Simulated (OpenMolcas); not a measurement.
**B97-1/ANO-RCC-MB (DKH2) run of C4H9Cl (1-chlorobutane)**

Aim: the energy change on altering one bond length of C4H9Cl (1-chlorobutane) at B97-1/ANO-RCC-MB (DKH2), from 2 runs. 

Program for the calculation: OpenMolcas 26.06.

### 1 The molecule

C4H9Cl has 14 atoms, charge 0, and is taken as a singlet. As SMILES, `CCCCCl`. Geometry: relaxed at PBE0-D4/def2-TZVP. This is one conformer, not always the lowest.

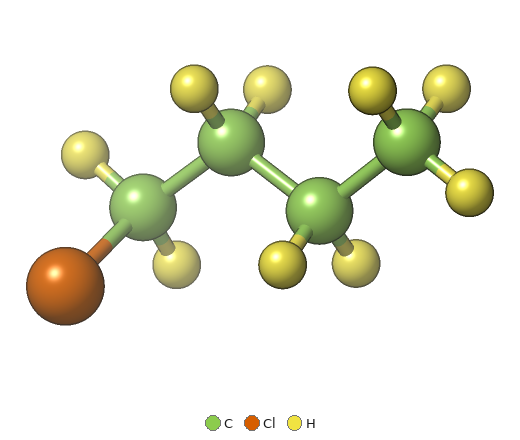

The structure, seen from a chosen angle (carbon green, chlorine orange, hydrogen yellow).

### 2 Energy and gradient at B97-1/ANO-RCC-MB (DKH2)

Input file job.input:

```
&gateway
coord
14
angstrom
C       -1.524400       0.759500       0.972100
C       -0.619100       0.408500      -0.195200
C        0.553200      -0.463500       0.220100
C        1.473800      -0.851500      -0.912800
Cl       2.323200       0.561500      -1.610000
H       -1.939800      -0.138700       1.438100
H       -0.976300       1.307300       1.743600
H       -2.360800       1.385100       0.653500
H       -0.238300       1.323100      -0.658700
H       -1.195700      -0.111200      -0.969500
H        1.135500       0.036600       1.001100
H        0.177600      -1.396000       0.661200
H        0.925600      -1.313600      -1.734800
H        2.252500      -1.536300      -0.579900
basis
ANO-RCC-MB
group
NoSym
&seward
&scf
ksdft
HYB_GGA_XC_B97_1
prorbitals
1 1
&alaska
```

Launch:

```bash
export MOLCAS_MEM=1860
pymolcas job.input > job.log
```

Output (excerpt; [...] marks lines left out):

```text
--- Start Module: gateway ---
[...]
--- Stop Module: gateway /rc=_RC_ALL_IS_WELL_ ---
[...]
      Basis functions           38
[...]
--- Start Module: scf ---
[...]
       Convergence after   9 Iterations
[...]
::    Total KS-DFT energy                            -619.2603450100
[...]
      Total spin, S                                     0.0000000000
[...]
      Total electronic charge=   50.000000
      Total            charge=   -0.000000
[...]
      Dipole Moment (debye):
      Origin of the operator (angstrom)=    0.8432    0.1893   -0.5837
                   X= -1.1613E+00               Y= -1.4772E+00               Z=  9.5471E-01           Total=  2.1077E+00
      Quadrupole Moment (debye*angstrom):
[...]
--- Stop Module: scf /rc=_RC_ALL_IS_WELL_ ---
[...]
--- Start Module: alaska ---
[...]
 *              Molecular gradients               *
 **************************************************
  Irreducible representation: a
 ------------------------------------------------------------------------------------------
                              X                       Y                       Z
 ------------------------------------------------------------------------------------------
  C1               -4.77741228599893E-03    3.02980550295029E-03    2.17225035278812E-03
  C2               -9.51902650753400E-04    2.92965479838958E-03   -1.67031363121817E-03
  C3                5.59644369220336E-03   -5.79044802126560E-04   -1.41873583925634E-03
  C4                1.53645738338954E-02    1.05781689064388E-02   -1.02920905306145E-02
  CL5              -3.42950110777949E-02   -5.79570096722648E-02    2.79378346415289E-02
  H6                1.44329852499461E-02    3.36842975055971E-02   -1.61275681879669E-02
  H7               -2.14148086537680E-02   -2.00751264896097E-02   -2.77604337928561E-02
  H8                3.13387827775475E-02   -2.38207764568839E-02    1.37209012127608E-02
[...]
--- Stop Module: alaska /rc=_RC_ALL_IS_WELL_ ---
[...]
```

It took 27 s on 1 thread of Arm Neoverse V2, shared host; peak memory 0.39 GiB.

### 3 The distorted shape, same level

Input file job.input:

```
&gateway
coord
14
angstrom
C       -1.619595       0.530861       1.087969
C       -0.714295       0.179861      -0.079331
C        0.458005      -0.692139       0.335969
C        1.378605      -1.080139      -0.796931
Cl       2.228005       0.332861      -1.494131
H       -2.034995      -0.367339       1.553969
H       -1.071495       1.078661       1.859469
H       -2.455995       1.156461       0.769369
H       -0.238300       1.323100      -0.658700
H       -1.290895      -0.339839      -0.853631
H        1.040305      -0.192039       1.116969
H        0.082405      -1.624639       0.777069
H        0.830405      -1.542239      -1.618931
H        2.157305      -1.764939      -0.464031
basis
ANO-RCC-MB
group
NoSym
&seward
&scf
ksdft
HYB_GGA_XC_B97_1
prorbitals
1 1
&alaska
```

Launch:

```bash
export MOLCAS_MEM=1860
pymolcas job.input > job.log
```

Output (excerpt; [...] marks lines left out):

```text
--- Start Module: gateway ---
[...]
--- Stop Module: gateway /rc=_RC_ALL_IS_WELL_ ---
[...]
      Basis functions           38
[...]
--- Start Module: scf ---
[...]
       Convergence after   9 Iterations
[...]
::    Total KS-DFT energy                            -619.2414500733
[...]
      Total spin, S                                     0.0000000000
[...]
      Total electronic charge=   50.000000
      Total            charge=   -0.000000
[...]
      Dipole Moment (debye):
      Origin of the operator (angstrom)=    0.7490   -0.0368   -0.4691
                   X= -1.1311E+00               Y= -1.4463E+00               Z=  9.4541E-01           Total=  2.0652E+00
      Quadrupole Moment (debye*angstrom):
[...]
--- Stop Module: scf /rc=_RC_ALL_IS_WELL_ ---
[...]
--- Start Module: alaska ---
[...]
 *              Molecular gradients               *
 **************************************************
  Irreducible representation: a
 ------------------------------------------------------------------------------------------
                              X                       Y                       Z
 ------------------------------------------------------------------------------------------
  C1               -6.20502439438075E-03   -6.54789617505314E-04    3.36606905425185E-03
  C2               -4.06269749320227E-02   -9.35226570836117E-02    4.46418077236568E-02
  C3                4.06374780645846E-03   -5.09359011455590E-03    3.45689087259071E-04
  C4                1.48073490847004E-02    1.09429702390500E-02   -1.02733726495297E-02
  CL5              -3.54636143015572E-02   -5.73120397536124E-02    2.81878171396350E-02
  H6                1.47383058427895E-02    3.46298807488838E-02   -1.65033385292732E-02
  H7               -2.10140762625654E-02   -1.99320531062985E-02   -2.82943299376051E-02
  H8                3.16649253894292E-02   -2.36557973883451E-02    1.32901246825378E-02
[...]
--- Stop Module: alaska /rc=_RC_ALL_IS_WELL_ ---
[...]
```

It took 27 s on 1 thread of Arm Neoverse V2, shared host; peak memory 0.39 GiB.

### 4 Summary of results

At B97-1/ANO-RCC-MB (DKH2):

| quantity | value |
| --- | --- |
| first shape: total energy | -619.26035 Eh |
| first shape: dipole moment | 2.11 D |
| first shape: HOMO energy | -8.56 eV |
| first shape: LUMO energy | 0.92 eV |
| first shape: HOMO–LUMO gap | 9.48 eV |
| first shape: largest force on an atom | 3.749 eV/Å |
| distorted shape: total energy | -619.24145 Eh |
| distorted shape: dipole moment | 2.07 D |
| distorted shape: HOMO energy | -8.50 eV |
| distorted shape: LUMO energy | 0.93 eV |
| distorted shape: HOMO–LUMO gap | 9.43 eV |
| distorted shape: largest force on an atom | 5.724 eV/Å |
| energy change with the C2–H9 bond stretched from 1.094 to 1.367 Å | 0.514 eV |

What this shows: With the C2–H9 bond stretched from 1.094 to 1.367 Å the energy rises by 0.51 eV (11.9 kcal/mol). The first shape isn't relaxed at this level, so the change isn't measured from a minimum. The minimal basis adds a large error of its own. The largest force (first shape) is 3.75 eV/Å: the shape isn't a stationary point for this species at this level. Mulliken charges (first shape) run from -0.53 on C1 to +0.21 on H14. Mulliken charges (distorted shape) run from -0.54 on C1 to +0.21 on H14.
